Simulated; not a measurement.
# States layer by layer in three layers of 1T-VS₂

The density of states of three layers of 1T-VS₂, projected onto the atoms of each layer (PBE-D4, 24 × 24 k-points in the plane). Symbols along the top name the layers, the dashed line is the Fermi level. The brightest or darkest 1 % of values share one colour.

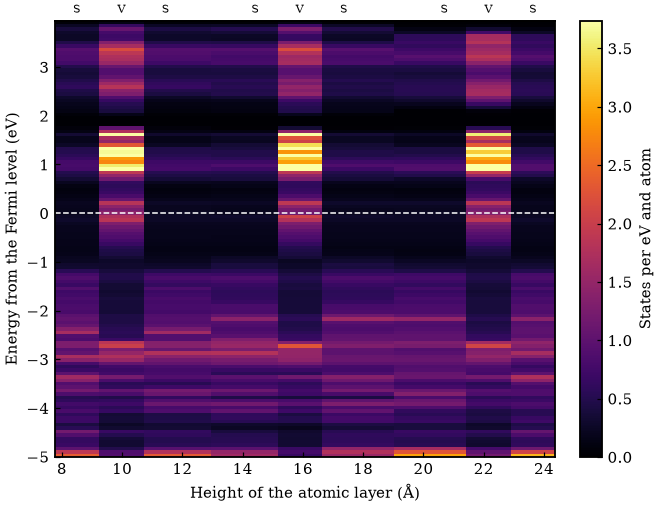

Within 1 eV of the Fermi level the V layers at 10.0, 15.9 and 22.2 Å have the most states, 1.24 per eV and atom, and five of the S layers the fewest, 0.25. The sheet is a model: the run doesn't tell whether it can be made.

Values given without a source come from calculations.

Measured cost: 2.3 min on 4 threads of Arm Neoverse V1, shared host (SCF and DOS, PBE-D4, spin-polarised, VS2, 9 atoms, k-mesh 24×24×1, cutoff 420 eV).
